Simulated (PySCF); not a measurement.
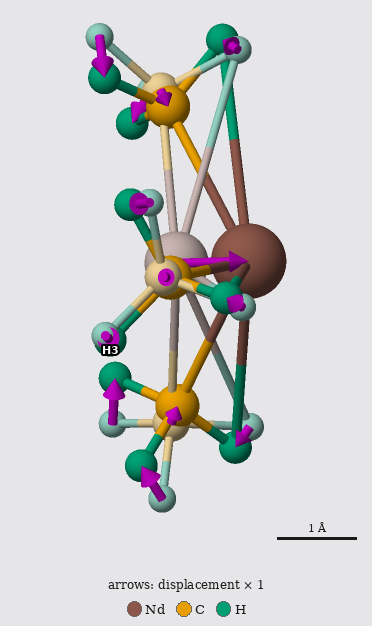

This is a relaxation of C$_{3}$H$_{9}$Nd. The starting structure is drawn faded, the final one solid; purple arrows show the displacements, at their true length. The two geometries are superimposed by the best rigid fit.

A ball-and-stick model, seen from a free direction.

The start is a saddle point found before, displaced along its imaginary mode.

The calculation used PySCF 2.14.0, RKS r2SCAN, Nd lcecp-1-SVP with ECP49, C def2-SVP, H def2-SVP; non-relativistic Hamiltonian with scalar-relativistic core potentials; density fitting. Set-up: symmetry kept (C3).

Q: Describe the change and its energy.

A: The Nd atom moves most after the best rigid fit: 0.92 Å. By element the largest moves are Nd 0.92 Å, H 0.64 Å, C 0.26 Å. Some distances before and after: H–Nd 2.968 → 3.052 Å, C–Nd 2.458 → 2.422 Å, C–H 1.132 → 1.109 Å. Bond angles that change, for instance: C–Nd–C 119.7° → 104.7°, Nd–C–H 105.5° → 114.4°, Nd–C–H 116.3° → 110.4°. Over 21 geometry steps the energy falls by 0.253 eV. The largest force component goes from 0.46 to 0.0058 eV/Å. The run took 3 min on 2 threads of AMD EPYC 7R13 Processor (Zen 3), with other jobs on the host, peak memory 2.3 GiB.
